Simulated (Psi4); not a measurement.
# CH5Sb (SMILES [H][Sb]([H])[CH3]) at HF/def2-TZVPP (density fitting, core potential)

What is the vertical singlet–triplet gap of CH5Sb at HF/def2-TZVPP (density fitting, core potential)? 

Program for the calculation: Psi4 1.11.

2 further runs of the same task are left out: 2 set aside as unsound or not needed.

## 1. The structure to begin with

CH5Sb: 7 atoms, total charge 0, spin state singlet. As SMILES, `[H][Sb]([H])[CH3]`. Geometry: a GFN2-xTB relaxation, a rough one for these elements and not checked as a minimum.

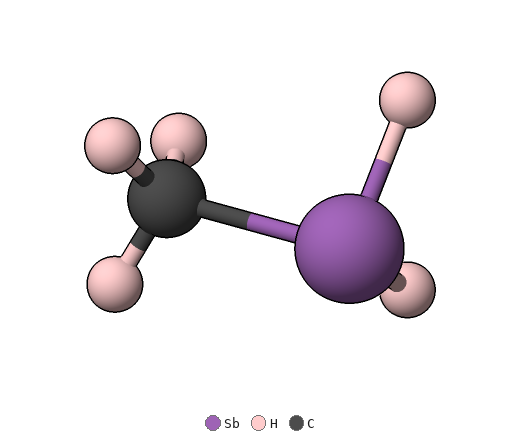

The structure, seen from a chosen angle (antimony purple, hydrogen pink, carbon dark grey).

## 2. A single-point energy at HF/def2-TZVPP (density fitting, core potential)

The input, input.json:

```json
{
 "schema_name": "qcschema_input",
 "schema_version": 1,
 "molecule": {
  "schema_name": "qcschema_molecule",
  "schema_version": 2,
  "symbols": ["Sb", "H", "H", "C", "H", "H", "H"],
  "geometry": [0.91024328, 1.61675519, 1.9244215, 3.52802419, 1.62433299, 0.07167731, -0.34451597, 3.87059374, 0.01848152, -0.80250999, -1.38983687, -0.23517642, 0.1207157, -3.16410073, 0.20718957, -0.62602847, -1.01586007, -2.24057268, -2.78592874, -1.54188424, 0.25397919],
  "molecular_charge": 0,
  "molecular_multiplicity": 1
 },
 "driver": "energy",
 "model": {
  "method": "hf",
  "basis": "def2-TZVPP"
 },
 "keywords": {
  "scf_type": "df"
 }
}
```

The run is started by

```sh
$ psi4 --qcschema input.json -n 1 --memory 1600MB
```

stdout:

```text
Psi4 1.11 release

   => Loading Basis Set <=

    Name: DEF2-TZVPP
    Role: ORBITAL
    Keyword: BASIS

    !!!  WARNING: ECP capability is in beta. Please check occupations closely.  !!!

         ---------------------------------------------------------
                                   SCF
                              RHF Reference
                        1 Threads,   1525 MiB Core
         ---------------------------------------------------------

  ==> Geometry <==

    Molecular point group: c1
    Full point group: C1

    Geometry (in Bohr), charge = 0, multiplicity = 1:

       Center              X                  Y                   Z               Mass
    ------------   -----------------  -----------------  -----------------  -----------------
         SB           0.183035433934     0.322269710543     0.270510691569   120.903812000000
         H            2.800816343934     0.329847510543    -1.582233498431     1.007825032230
         H           -1.071723816066     2.576108260543    -1.635429288431     1.007825032230
         C           -1.529717836066    -2.684322349457    -1.889087228431    12.000000000000
         H           -0.606492146066    -4.458586209457    -1.446721238431     1.007825032230
         H           -1.353236316066    -2.310345549457    -3.894483488431     1.007825032230
         H           -3.513136586066    -2.836369719457    -1.399931618431     1.007825032230

  Running in c1 symmetry.

  Rotational constants: A =      1.89673  B =      0.23571  C =      0.23537 [cm^-1]
  Rotational constants: A =  56862.45386  B =   7066.33472  C =   7056.17761 [MHz]
  Nuclear repulsion =   74.751963520597201

  Charge       = 0
  Multiplicity = 1
  Electrons    = 34
  Nalpha       = 17
  Nbeta        = 17

  ==> Algorithm <==

  SCF Algorithm Type is DF.
  DIIS enabled.
  MOM disabled.
  Fractional occupation disabled.
  Guess Type is SAD.
  Energy threshold   = 1.00e-06
  Density threshold  = 1.00e-06
  Integral threshold = 1.00e-12

  ==> Primary Basis <==

  Basis Set: DEF2-TZVPP
    Blend: DEF2-TZVPP
    Number of shells: 57
    Number of basis functions: 151
    Number of Cartesian functions: 170
    Spherical Harmonics?: true
    Max angular momentum: 3

  Core potential: DEF2-TZVPP
    Number of shells: 4
    Number of ECP primitives: 18
    Number of ECP core electrons: 28
    Max angular momentum: 3

   => Loading Basis Set <=

    Name: (DEF2-TZVPP AUX)
    Role: JKFIT
    Keyword: DF_BASIS_SCF

  ==> Integral Setup <==

  DFHelper Memory: AOs need 0.071 GiB; user supplied 1.118 GiB.
  SCF_SUBTYPE=INCORE selected. In-core MEM_DF algorithm will be used.
  Using in-core AOs.

  ==> MemDFJK: Density-Fitted J/K Matrices <==

    J tasked:                   Yes
    K tasked:                   Yes
    wK tasked:                   No
    Memory [MiB]:              1144
    Algorithm:                 Core
    Schwarz Cutoff:           1E-12
    Mask sparsity (%):       1.0000
    Fitting Condition:        1E-10

   => Auxiliary Basis Set <=

  Basis Set: (DEF2-TZVPP AUX)
    Blend: DEF2-UNIVERSAL-JKFIT
    Number of shells: 101
    Number of basis functions: 383
    Number of Cartesian functions: 498
    Spherical Harmonics?: true
    Max angular momentum: 5

  Minimum eigenvalue in the overlap matrix is 4.9507021430E-04.
  Reciprocal condition number of the overlap matrix is 6.8430050711E-05.
    Using symmetric orthogonalization.

  ==> Pre-Iterations <==

  SCF Guess: Superposition of Atomic Densities via on-the-fly atomic UHF (no occupation information).

   -------------------------
    Irrep   Nso     Nmo
   -------------------------
     A        151     151
   -------------------------
    Total     151     151
   -------------------------

  ==> Iterations <==

                           Total Energy        Delta E     RMS |[F,P]|

   @DF-RHF iter SAD:  -277.84497766502477   -2.77845e+02   0.00000e+00
   @DF-RHF iter   1:  -279.84967707771960   -2.00470e+00   4.03453e-03 DIIS/ADIIS
   @DF-RHF iter   2:  -279.99557961864667   -1.45903e-01   2.11755e-03 DIIS/ADIIS
   @DF-RHF iter   3:  -280.03159192181317   -3.60123e-02   2.39062e-04 DIIS/ADIIS
   @DF-RHF iter   4:  -280.03272486843366   -1.13295e-03   1.03811e-04 DIIS/ADIIS
   @DF-RHF iter   5:  -280.03292621146977   -2.01343e-04   2.34174e-05 DIIS
   @DF-RHF iter   6:  -280.03294517813367   -1.89667e-05   6.06534e-06 DIIS
   @DF-RHF iter   7:  -280.03294644377303   -1.26564e-06   1.68691e-06 DIIS
   @DF-RHF iter   8:  -280.03294654726739   -1.03494e-07   5.68460e-07 DIIS
  Energy and wave function converged.

  ==> Post-Iterations <==

    Orbital Energies [Eh]
    ---------------------

    Doubly Occupied:

       1A    -11.222747     2A     -6.508885     3A     -4.579584
       4A     -4.579011     5A     -4.573961     6A     -1.612215
       7A     -1.611190     8A     -1.605420     9A     -1.605389
      10A     -1.601392    11A     -0.944948    12A     -0.716217
      13A     -0.566757    14A     -0.565891    15A     -0.445593
      16A     -0.427554    17A     -0.344839

    Virtual:

      18A      0.084999    19A      0.101142    20A      0.137874
      21A      0.181245    22A      0.194815    23A      0.197915
      24A      0.239471    25A      0.244574    26A      0.268352
      27A      0.302785    28A      0.311246    29A      0.329422
      30A      0.348508    31A      0.394735    32A      0.403025
      33A      0.410538    34A      0.482098    35A      0.516503
      36A      0.559048    37A      0.573679    38A      0.628414
      39A      0.646298    40A      0.651464    41A      0.749857
      42A      0.758705    43A      0.772025    44A      0.819614
      45A      0.892194    46A      0.907863    47A      0.944427
      48A      0.957583    49A      1.036777    50A      1.055365
      51A      1.071225    52A      1.104406    53A      1.130119
      54A      1.135496    55A      1.158178    56A      1.175535
      57A      1.224470    58A      1.240077    59A      1.284036
      60A      1.302464    61A      1.306300    62A      1.348311
      63A      1.380829    64A      1.396049    65A      1.422983
      66A      1.443574    67A      1.446178    68A      1.462966
      69A      1.488517    70A      1.612052    71A      1.693344
      72A      1.697789    73A      1.734683    74A      1.735949
      75A      1.768404    76A      1.827829    77A      1.998065
      78A      2.127775    79A      2.138241    80A      2.522190
      81A      2.675257    82A      2.727031    83A      2.741614
      84A      2.770172    85A      2.784816    86A      2.838222
      87A      2.839898    88A      2.851181    89A      2.879468
      90A      2.907045    91A      2.998665    92A      3.027691
      93A      3.112497    94A      3.131415    95A      3.199462
      96A      3.221538    97A      3.259579    98A      3.275042
      99A      3.403914   100A      3.417913   101A      3.478985
     102A      3.497234   103A      3.594168   104A      3.615319
     105A      3.619351   106A      3.644567   107A      3.667627
     108A      3.711085   109A      3.735808   110A      3.749792
     111A      3.788550   112A      3.839425   113A      3.907165
     114A      3.910152   115A      3.962720   116A      4.045005
     117A      4.115166   118A      4.126642   119A      4.143763
     120A      4.152841   121A      4.216709   122A      4.238001
     123A      4.259506   124A      4.285262   125A      4.308718
     126A      4.383207   127A      4.399055   128A      4.420083
     129A      4.452753   130A      4.469874   131A      4.601025
     132A      4.853118   133A      4.874879   134A      4.884014
     135A      4.886983   136A      4.985452   137A      5.417958
     138A      5.424233   139A      5.492660   140A      5.505996
     141A      5.568812   142A      5.681491   143A      5.686697
     144A      5.960046   145A      5.968154   146A     24.485310
     147A     39.947725   148A     40.019736   149A     40.033589
     150A     41.069832   151A    113.511157

    Final Occupation by Irrep:
              A
    DOCC [    17 ]
    NA   [    17 ]
    NB   [    17 ]

  @DF-RHF Final Energy:  -280.03294654726739

   => Energetics <=

    Nuclear Repulsion Energy =             74.7519635205972008
    One-Electron Energy =                -622.5467137458698517
    Two-Electron Energy =                 267.7618036780052648
    Total Energy =                       -280.0329465472673860

Computation Completed

Properties will be evaluated at   0.000000,   0.000000,   0.000000 [a0]

Properties computed using the SCF density matrix

 Multipole Moments:

 ------------------------------------------------------------------------------------
     Multipole            Electronic (a.u.)      Nuclear  (a.u.)        Total (a.u.)
 ------------------------------------------------------------------------------------

 L = 1.  Multiply by 2.5417464519 to convert [e a0] to [Debye]
 Dipole X            :          8.5683138           -8.7122646           -0.1439507
 Dipole Y            :         15.1447582          -15.3930765           -0.2483183
 Dipole Z            :         15.0476943          -15.0715766           -0.0238823
 Magnitude           :                                                    0.2880176

 ------------------------------------------------------------------------------------

	total time  =          1 seconds =       0.02 minutes

    Psi4 run time: 0:00:01.76
```

The result, in JSON:

```text
{
 "driver": "energy",
 "model": {
  "method": "hf",
  "basis": "def2-TZVPP"
 },
 "success": true,
 "return_result": -280.0329465472674,
 "properties": {
  "calcinfo_nbasis": 151,
  "calcinfo_nmo": 151,
  "calcinfo_nalpha": 17,
  "calcinfo_nbeta": 17,
  "calcinfo_natom": 7,
  "nuclear_repulsion_energy": 74.7519635205972,
  "return_energy": -280.0329465472674,
  "scf_one_electron_energy": -622.5467137458699,
  "scf_two_electron_energy": 267.76180367800526,
  "scf_dipole_moment": [-0.1439507398914337, -0.2483182530636796, -0.02388227479562488],
  "scf_total_energy": -280.0329465472674,
  "scf_iterations": 8
 }
}
```

It took 2.6 s on 1 thread of Intel Xeon Platinum 8488C (Sapphire Rapids), shared host; peak memory 0.26 GiB.

(Continued in part 2 of 2.)
